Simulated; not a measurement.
**Geometry relaxation, with input and output: Zn**

System: Zn (I4₁/amd, 2 atoms in the cell).
Method: DFT, PBE, PAW with the program's default frozen-core files, scalar-relativistic, no spin polarisation.

Its volume is 0.45 times that of the source entry. It belongs to a series of runs on one base structure; here: shape and atoms relaxed at 0.45 of the volume. Figures and captions count atoms from 1; the log counts them from 0 in places.

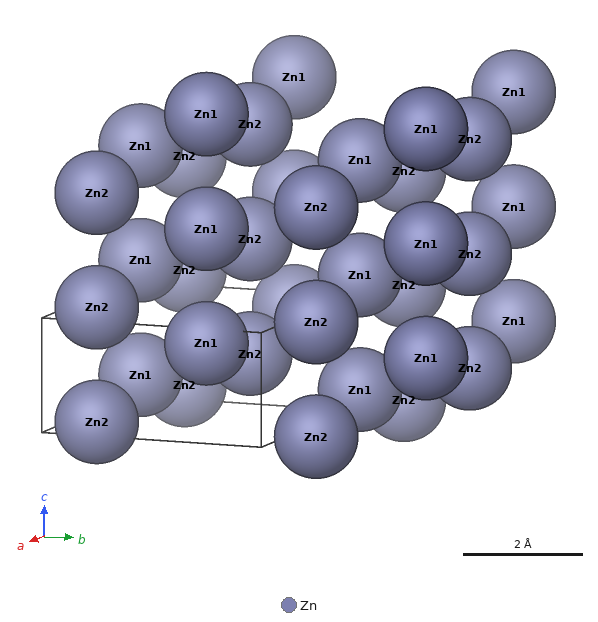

Fig. 1: The structure as given in the input (spheres-only view of the cell 2 times as large as that of the calculation, set on its symmetry axes, repeated 1 × 2 × 3, seen slightly off an axis; atoms are numbered from 1 in the order of the input).

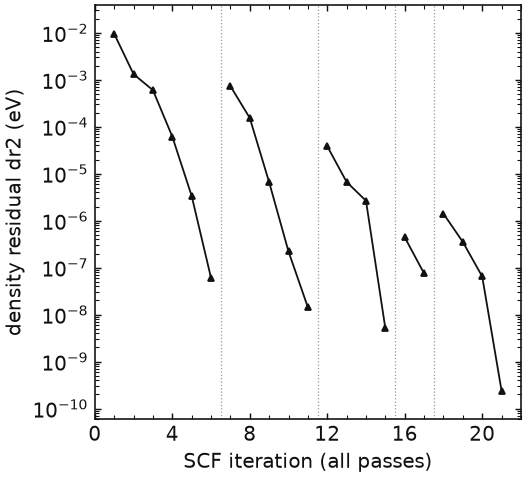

Fig. 2: Convergence of the self-consistent field: density residual dr2 against the SCF iteration. The dotted lines part the SCF passes of the relaxation: geometry steps, rejected trials and re-solves on a re-selected basis. The 5 passes take 2 to 6 iterations each, 21 in all.

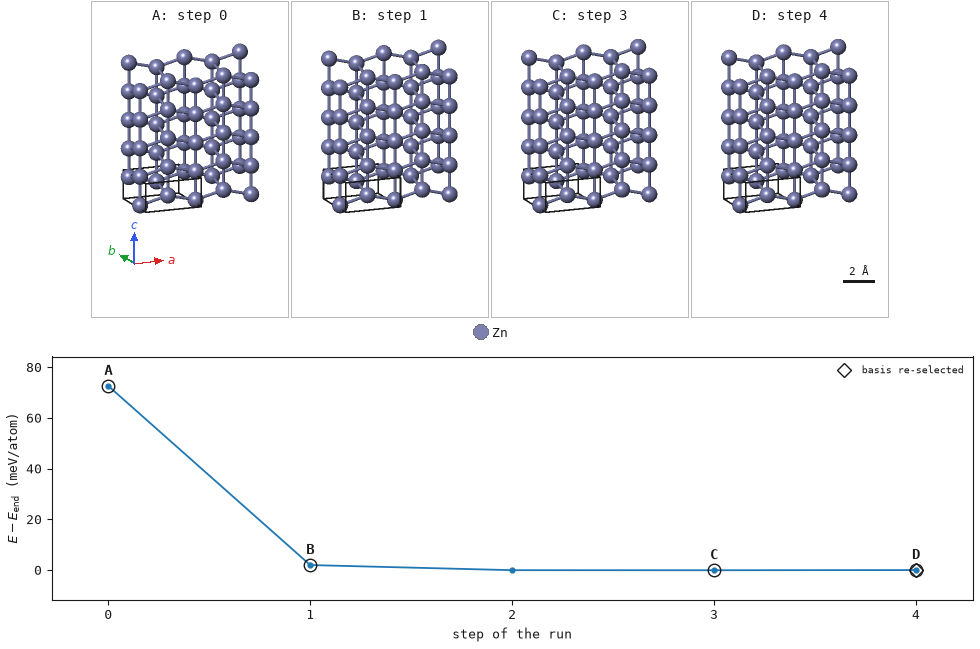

Fig. 3: Frames of the relaxation (ball-and-stick view of the cell 2 times as large as that of the calculation, set on its symmetry axes, repeated 2 × 1 × 5, seen slightly off an axis) above the curves, on which the letters mark them (the first geometry is step 0 here and step 1 in the log).

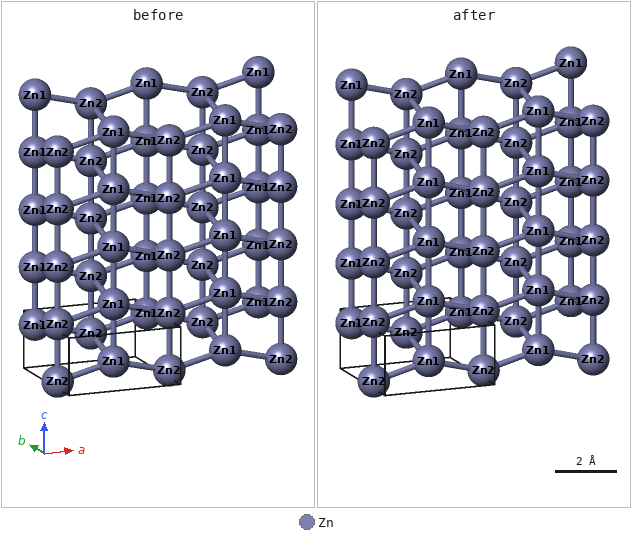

Fig. 4: Before (left) and after (right) the relaxation, at one scale (ball-and-stick view of the cell 2 times as large as that of the calculation, set on its symmetry axes, repeated 2 × 1 × 5, seen slightly off an axis). The energy falls by 72.7 meV per atom in 3 geometry steps. All forces vanish by symmetry, so only the cell relaxes. Pressure: 311.26 GPa at the start and 305.74 GPa at the end. No atom moves by more than 0.005 Å relative to the cell. The drawn cell changes at constant volume: a = b 3.989 → 3.916 Å (−1.8 %), c 1.961 → 2.034 Å (+3.7 %). Among the contacts that change: Zn1–Zn1 1.961 → 2.034 Å, Zn1–Zn2 2.054 → 2.023 Å. The space group stays I4_1/amd (No. 141). A last SCF at the same geometry on a re-selected plane-wave basis shifts the energy by +0.1 meV per atom. (Atoms are counted from 1 in the order of the input.)

The input that produced these results follows, with the program's output.

Input
```yaml
crystal:
  lattice:
    - [-1.9942627732, 1.9942627732, 0.9807242152]
    - [1.9942627732, -1.9942627732, 0.9807242152]
    - [1.9942627732, 1.9942627732, -0.9807242152]
  atoms:
    - { symbol: Zn, position: [-0.375, -0.125, -0.25] }
    - { symbol: Zn, position: [0.375, 0.125, 0.25] }
kpoints:
  mp_grid: { grid: [16, 16, 16] }
scf:
  occupations: { method: fermi_dirac, width: 0.1 }
hamiltonian:
  xc: pbe
  pseudopotentials: { kind: paw }
output:
  forces: true
  stress: true
relax:
  f_tol: 0.005
  max_steps: 30
  cell: { stress_tol: 0.64, fix: [volume] }
```

Launched with:
```bash
dft run input.yaml --threads 1 --pin off --max-ram 2048MiB --backend cpu --events-out ev --progress --plain --runs-dir out
```

Output
```
Engine: dft, aarch64-unknown-linux-gnu
Pseudopotentials: kind: paw
Pseudopotential: Zn, paw, valence charge 12, recommended cutoff 420 eV (normal), Zn.paw
Functional definition: PBE
  parameter kappa = 0.804
  parameter beta = 0.06672455060314922
  exchange = pbe_x(kappa = kappa, mu = beta*pi^2/3)
  correlation = pbe_c(beta = beta)
Crystal: 2 atoms, lattice volume = 15.602 Å³
Basis set: ecut = 420 eV, 303 PW (Γ), exchange–correlation on 40×40×40 points (8 copies of the dense FFT grid, shifted against one another)
Bands: 16, of which v1, the nominal top of the filled ones, is band 12 counted from 1 (11 counted from 0)
Symmetry: 16 space group operations
Space group: I41/amd (ITA 141), of the structure as read, at distance tolerance 2.5e-5 Å
k-points: 349 of 4096
Non-local potential: Zn, projectors of the file, l = 0: 2, l = 1: 2, l = 2: 3, l = 3: 1
PAW form: soft (Blöchl's): semilocal exchange-correlation on the pseudo side does not see the compensation charge
PAW one-centre angular grid: Zn, 590 points (default); XC on 64 Gauss nodes
Initial density: superposition of atomic densities (neutral atoms: chi_scale 0, normalization atom), corrected by the library's trained network
Initial wavefunctions: pseudopotential atomic-orbital guess
Functional: x = pbe(κ = 0.804, μ = 0.2195149727645171), c = pbe(β = 0.06672455060314922)
SCF iter   1: F=—  HF=-6629.244865 eV  |F-HF|=—  |Δ(HF+E_count)|=         —  Δρ=1.10e-2  dr2=9.57e-3  ethr=1.77e-3  ⟨swp⟩=6.2  Hψ=34021  notcnv=0
preconditioner: auto → none  [metal: Δε(μ)=0.066 eV  Ē_g=19.376 eV  σ=0.100 eV  W_gap=0.16  n_scr=4 (ndim 8)  ℏωp=46.1 eV  f_vac=0.000  D(μ)=0.47/eV (n_scr^D=4)  sad-step TF]
SCF iter   2: F=—  HF=-6629.244797 eV  |F-HF|=—  |Δ(HF+E_count)|=   6.76e-5  Δρ=4.05e-3  dr2=1.32e-3  ethr=3.99e-5  ⟨swp⟩=2.5  Hψ=14175  notcnv=0  defer=15
SCF iter   3: F=—  HF=-6629.244646 eV  |F-HF|=—  |Δ(HF+E_count)|=   1.51e-4  Δρ=2.59e-3  dr2=6.02e-4  ethr=5.51e-6  ⟨swp⟩=2.1  Hψ=9553  notcnv=0  defer=15
SCF iter   4: F=—  HF=-6629.244714 eV  |F-HF|=—  |Δ(HF+E_count)|=   6.72e-5  Δρ=8.49e-4  dr2=6.19e-5  ethr=2.51e-6  ⟨swp⟩=1.1  Hψ=5620  notcnv=0  defer=15
SCF iter   5: F=—  HF=-6629.244703 eV  |F-HF|=—  |Δ(HF+E_count)|=   1.03e-5  Δρ=2.00e-4  dr2=3.37e-6  ethr=2.58e-7  ⟨swp⟩=1.6  Hψ=6928  notcnv=0  defer=15
SCF iter   6: F=-6629.244704 eV  HF=-6629.244704 eV  |F-HF|=5.40e-8  |Δ(HF+E_count)|=   7.28e-7  Δρ=3.00e-5  dr2=6.04e-8  ethr=4.17e-10  ⟨swp⟩=5.7  Hψ=35293  notcnv=0
SCF 1 converged in 6 iterations: F = -6629.244704 eV  dr2 = 6.04e-8
  greatest PAW one-centre occupation: 0.987 electrons in one spin orbital (limit 2), on the Zn atom at site 1 (counted from 0), in its partial waves of l = 2
relax step   1: F+E_penalty+E_count = -6629.24470406 eV  Δ(F+E_penalty+E_count) = +0.000e0 eV  max|allowed force component| = 1.388e-17 eV/Å  Δτ_max = 0.0000 Å  P = +311.259 GPa  Ω = 15.602 Å³  fix = [volume]  reactions: volume +311.259 GPa  (6 SCF iters, dr2 threshold 1.00e-7 eV, accepted)
Basis set: ecut = 420 eV, 311 PW (Γ), exchange–correlation on 40×40×40 points (8 copies of the dense FFT grid, shifted against one another)
Initial density: handed on by an earlier stage of this run
Initial wavefunctions: those handed on with the density
iter 1 solved again at ethr=2.94e-6 eV; its pass at ethr=3.10e-3 eV (dr2=7.06e-4 eV) is discarded
SCF iter   1: F=—  HF=-6629.385939 eV  |F-HF|=—  |Δ(HF+E_count)|=         —  Δρ=3.19e-3  dr2=7.36e-4  ethr=2.94e-6  ⟨swp⟩=2.2  Hψ=43157  notcnv=0
preconditioner: auto → none  [metal: Δε(μ)=0.031 eV  Ē_g=19.284 eV  σ=0.100 eV  W_gap=0.08  n_scr=4 (ndim 8)  ℏωp=46.1 eV  f_vac=0.000  D(μ)=0.40/eV (n_scr^D=0)]
SCF iter   2: F=—  HF=-6629.385951 eV  |F-HF|=—  |Δ(HF+E_count)|=   1.16e-5  Δρ=1.46e-3  dr2=1.54e-4  ethr=2.94e-6  ⟨swp⟩=1.0  Hψ=5585  notcnv=0
SCF iter   3: F=—  HF=-6629.385948 eV  |F-HF|=—  |Δ(HF+E_count)|=   2.43e-6  Δρ=3.00e-4  dr2=6.61e-6  ethr=6.42e-7  ⟨swp⟩=2.7  Hψ=9901  notcnv=0
SCF iter   4: F=—  HF=-6629.385944 eV  |F-HF|=—  |Δ(HF+E_count)|=   4.06e-6  Δρ=5.67e-5  dr2=2.21e-7  ethr=2.75e-8  ⟨swp⟩=2.1  Hψ=9938  notcnv=0
SCF iter   5: F=-6629.385944 eV  HF=-6629.385944 eV  |F-HF|=1.59e-8  |Δ(HF+E_count)|=   1.63e-7  Δρ=1.30e-5  dr2=1.43e-8  ethr=8.33e-10  ⟨swp⟩=5.5  Hψ=24986  notcnv=0
SCF 2 converged in 5 iterations: F = -6629.385944 eV  dr2 = 1.43e-8
relax step   2: F+E_penalty+E_count = -6629.38594446 eV  Δ(F+E_penalty+E_count) = -1.412e-1 eV  max|allowed force component| = 7.633e-17 eV/Å  Δτ_max = 0.0000 Å  P = +306.284 GPa  Ω = 15.602 Å³  energy of the carried Pulay correction = +2.545e-4 eV  fix = [volume]  reactions: volume +306.284 GPa  (5 SCF iters, dr2 threshold 2.00e-7 eV, accepted)
iter 1 solved again at ethr=1.64e-7 eV; its pass at ethr=3.10e-3 eV (dr2=3.95e-5 eV) is discarded
SCF iter   1: F=—  HF=-6629.390014 eV  |F-HF|=—  |Δ(HF+E_count)|=         —  Δρ=7.14e-4  dr2=3.85e-5  ethr=1.64e-7  ⟨swp⟩=3.1  Hψ=41766  notcnv=0
preconditioner: auto → none  [metal: Δε(μ)=0.027 eV  Ē_g=19.272 eV  σ=0.100 eV  W_gap=0.07  n_scr=4 (ndim 8)  ℏωp=46.1 eV  f_vac=0.000  D(μ)=0.40/eV (n_scr^D=0)]
SCF iter   2: F=—  HF=-6629.389986 eV  |F-HF|=—  |Δ(HF+E_count)|=   2.78e-5  Δρ=2.87e-4  dr2=6.69e-6  ethr=1.61e-7  ⟨swp⟩=1.9  Hψ=8734  notcnv=0
SCF iter   3: F=—  HF=-6629.389987 eV  |F-HF|=—  |Δ(HF+E_count)|=   1.22e-6  Δρ=1.94e-4  dr2=2.66e-6  ethr=2.79e-8  ⟨swp⟩=2.0  Hψ=9832  notcnv=0
SCF iter   4: F=-6629.389986 eV  HF=-6629.389986 eV  |F-HF|=4.25e-9  |Δ(HF+E_count)|=   1.43e-6  Δρ=9.11e-6  dr2=5.10e-9  ethr=8.33e-10  ⟨swp⟩=4.3  Hψ=29850  notcnv=0
SCF 3 converged in 4 iterations: F = -6629.389986 eV  dr2 = 5.10e-9
relax step   3: F+E_penalty+E_count = -6629.38998595 eV  Δ(F+E_penalty+E_count) = -4.041e-3 eV  max|allowed force component| = 6.939e-18 eV/Å  Δτ_max = 0.0000 Å  P = +305.790 GPa  Ω = 15.602 Å³  energy of the carried Pulay correction = +3.027e-4 eV  fix = [volume]  reactions: volume +305.790 GPa  (4 SCF iters, dr2 threshold 2.00e-7 eV, accepted)
iter 1 solved again at ethr=1.88e-9 eV; its pass at ethr=3.10e-3 eV (dr2=4.51e-7 eV) is discarded
SCF iter   1: F=—  HF=-6629.390053 eV  |F-HF|=—  |Δ(HF+E_count)|=         —  Δρ=7.91e-5  dr2=4.42e-7  ethr=1.88e-9  ⟨swp⟩=3.1  Hψ=40713  notcnv=0
preconditioner: auto → none  [metal: Δε(μ)=0.025 eV  Ē_g=19.270 eV  σ=0.100 eV  W_gap=0.06  n_scr=4 (ndim 8)  ℏωp=46.1 eV  f_vac=0.000  D(μ)=0.40/eV (n_scr^D=0)]
SCF iter   2: F=-6629.390028 eV  HF=-6629.390028 eV  |F-HF|=3.48e-9  |Δ(HF+E_count)|=   2.49e-5  Δρ=3.18e-5  dr2=7.54e-8  ethr=8.33e-10  ⟨swp⟩=3.6  Hψ=26606  notcnv=0
SCF 4 converged in 2 iterations: F = -6629.390028 eV  dr2 = 7.54e-8
relax step   4: F+E_penalty+E_count = -6629.39002834 eV  Δ(F+E_penalty+E_count) = -4.239e-5 eV  max|allowed force component| = 3.469e-17 eV/Å  Δτ_max = 0.0000 Å  P = +305.747 GPa  Ω = 15.602 Å³  energy of the carried Pulay correction = +3.077e-4 eV  fix = [volume]  reactions: volume +305.747 GPa  (2 SCF iters, dr2 threshold 2.00e-7 eV, accepted)
Initial wavefunctions: pseudopotential atomic-orbital guess (no wavefunctions were taken with the density)
iter 1 solved again at ethr=1.88e-8 eV; its pass at ethr=3.10e-3 eV (dr2=4.52e-6 eV) is discarded
SCF iter   1: F=—  HF=-6629.389854 eV  |F-HF|=—  |Δ(HF+E_count)|=         —  Δρ=5.77e-4  dr2=1.41e-6  ethr=1.88e-8  ⟨swp⟩=6.3  Hψ=61532  notcnv=0
preconditioner: auto → none  [metal: Δε(μ)=0.015 eV  Ē_g=19.268 eV  σ=0.100 eV  W_gap=0.04  n_scr=4 (ndim 8)  ℏωp=46.1 eV  f_vac=0.000  D(μ)=0.40/eV (n_scr^D=0)]
SCF iter   2: F=—  HF=-6629.389874 eV  |F-HF|=—  |Δ(HF+E_count)|=   2.01e-5  Δρ=2.89e-4  dr2=3.53e-7  ethr=5.89e-9  ⟨swp⟩=1.2  Hψ=6035  notcnv=0
SCF iter   3: F=—  HF=-6629.389889 eV  |F-HF|=—  |Δ(HF+E_count)|=   1.54e-5  Δρ=3.12e-5  dr2=6.50e-8  ethr=1.47e-9  ⟨swp⟩=2.2  Hψ=9826  notcnv=0
SCF iter   4: F=-6629.389889 eV  HF=-6629.389889 eV  |F-HF|=3.24e-10  |Δ(HF+E_count)|=   1.58e-8  Δρ=2.36e-6  dr2=2.39e-10  ethr=1.37e-11  ⟨swp⟩=5.9  Hψ=36006  notcnv=0
SCF 5 converged in 4 iterations: F = -6629.389889 eV  dr2 = 2.39e-10
  greatest PAW one-centre occupation: 0.988 electrons in one spin orbital (limit 2), on the Zn atom at site 1 (counted from 0), in its partial waves of l = 2
relax step   5: F+E_penalty+E_count = -6629.38988901 eV  Δ(F+E_penalty+E_count) = +1.393e-4 eV  max|allowed force component| = 4.163e-17 eV/Å  Δτ_max = 0.0000 Å  P = +305.745 GPa  Ω = 15.602 Å³  fix = [volume]  reactions: volume +305.745 GPa  stress off target by 1.00e-1 GPa on what of the cell is left free  SCF on the basis re-selected at this cell (its energy is not comparable with the rows above)  (4 SCF iters)
basis re-selected at this cell: Δ(F+E_penalty+E_count) = +1.393e-4 eV, ΔP = -0.003 GPa vs the last step (what re-selecting the basis moved, of the pressure what is left beyond the Pulay correction that the steps carried, after the strain that the cell walked since its last selection, with what the two solves' SCF thresholds leave and, on support functions, any second-order correction that the steps lacked; it is no measure of the basis error at this ecutwfc). This SCF's stress stands 1.00e-1 GPa from its target on what of the cell is left free (relax.cell.stress_tol is 6.40e-1 GPa) and its largest allowed force component is 4.16e-17 eV/Å (relax.f_tol is 5.00e-3 eV/Å): within both
SCF converged after 4 iterations
Free energy (F): -6629.389889 eV
Harris-Foulkes:  -6629.389889 eV  (|F-HF|=3.24e-10)
Internal energy: -6629.376683 eV  (E = F + TS)
E sigma→0 (E₀):  -6629.383286 eV
Entropy (-TS):   -0.013206 eV (-6.603 meV/atom)
Fermi energy:    25.984332 eV
--- Per-component energies (eV) ---
  E_band       = 368.327290
  E_kinetic    = 287.746612
  E_local      = -2192.553859  (includes V_loc(G=0)·N_el)
  E_nonlocal   = 1222.463243
  E_hartree    = 969.333990
  E_xc         = -290.181863
  E_vxc        = -124.630868  (∫ρ·V_xc dr)
  E_paw        = -3639.186354  (= ΣΔE_a)
  E_vpaw       = -763.365320  (= ΣTr[D̂ρ^β])
  E_aug_tail   = -0.000814  (compensation charges beyond the density's cutoff)
  E_ewald      = -2986.997637
  E_smearing   = -0.013206  (= −TS)
  E_closure    = 0.000000  (closes the sum)
  Σ components = -6629.389889   (vs F -6629.389889, Δ=0.00e0)
--- Forces (eV/Å), atoms counted from 1 ---
  atom   1  Zn    -0.00000000     0.00000000     0.00000000
  atom   2  Zn     0.00000000    -0.00000000    -0.00000000
  max |Σ_I F_I| component: 2.78e-17 eV/Å
--- Stress (GPa, compression-positive) ---
      305.694490      -0.000000      -0.000000
       -0.000000     305.694490       0.000000
       -0.000000       0.000000     305.844800
  P = ⅓ Tr σ = 305.7446 GPa (3057.446 kbar)
--- Relaxed structure (4 steps of the walk, 4 accepted, 1 SCFs on fresh bases) ---
  F+E_penalty+E_count = -6629.38988901 eV   max|allowed force component| = 4.163e-17 eV/Å   (the final SCF, on the basis selected at the relaxed cell)
  cell:  # Å, volume = 15.6017 Å³
    - [-1.95820029561635, 1.95820029561635, 1.017179127371884]
    - [1.95820029561635, -1.95820029561635, 1.017179127371884]
    - [1.95820029561635, 1.95820029561635, -1.017179127371884]
  atoms:
    - { symbol: Zn, position: [-0.375, -0.125, -0.24999999999999997] }
    - { symbol: Zn, position: [0.375, 0.125, 0.24999999999999997] }
```

Trajectory as extended XYZ (Å, eV, eV/Å), 5 frames, from step=1 to step=5
```
2
Lattice="-1.9943 1.9943 0.9807 1.9943 -1.9943 0.9807 1.9943 1.9943 -0.9807" Properties=species:S:1:pos:R:3:forces:R:3 step=1 energy=-6629.24470 pressure_GPa=311.26
Zn    0.0000   -0.9971   -0.2452    0.0000   0.0000   0.0000
Zn    0.0000    0.9971    0.2452    0.0000   0.0000   0.0000
2
Lattice="-1.9643 1.9643 1.0109 1.9643 -1.9643 1.0109 1.9643 1.9643 -1.0109" Properties=species:S:1:pos:R:3:forces:R:3 step=2 energy=-6629.38594 pressure_GPa=306.28
Zn    0.0000   -0.9821   -0.2527    0.0000   0.0000   0.0000
Zn    0.0000    0.9821    0.2527    0.0000   0.0000   0.0000
2
Lattice="-1.9588 1.9588 1.0166 1.9588 -1.9588 1.0166 1.9588 1.9588 -1.0166" Properties=species:S:1:pos:R:3:forces:R:3 step=3 energy=-6629.38999 pressure_GPa=305.79
Zn    0.0000   -0.9794   -0.2541    0.0000   0.0000   0.0000
Zn    0.0000    0.9794    0.2541    0.0000   0.0000   0.0000
2
Lattice="-1.9582 1.9582 1.0172 1.9582 -1.9582 1.0172 1.9582 1.9582 -1.0172" Properties=species:S:1:pos:R:3:forces:R:3 step=4 energy=-6629.39003 pressure_GPa=305.75
Zn    0.0000   -0.9791   -0.2543    0.0000   0.0000   0.0000
Zn    0.0000    0.9791    0.2543    0.0000   0.0000   0.0000
2
Lattice="-1.9582 1.9582 1.0172 1.9582 -1.9582 1.0172 1.9582 1.9582 -1.0172" Properties=species:S:1:pos:R:3:forces:R:3 step=5 energy=-6629.38989 pressure_GPa=305.74
Zn    0.0000   -0.9791   -0.2543    0.0000   0.0000   0.0000
Zn    0.0000    0.9791    0.2543    0.0000   0.0000   0.0000
```

Results in brief

- outcome: converged
- space group (tolerance 0.01 Å): I4₁/amd (141)
- electrons treated: 24
- free energy: −6629.3899 eV
- Fermi energy: 25.984 eV
- pressure: 305.74 GPa
- final volume: 15.60 Å³
- largest force (length of the vector) at the end: under 0.001 eV/Å
- final cell: a = 2.950 Å, b = 2.950 Å, c = 2.950 Å, α = 96.83°, β = 96.83°, γ = 139.66°
- hardware: 1 thread of Arm Neoverse V2, 112 GiB of memory available, shared host
- wall time: 21 s
- peak memory: 0.37 GiB

The cell is under a pressure of 306 GPa at this level, so it is not at its equilibrium volume.
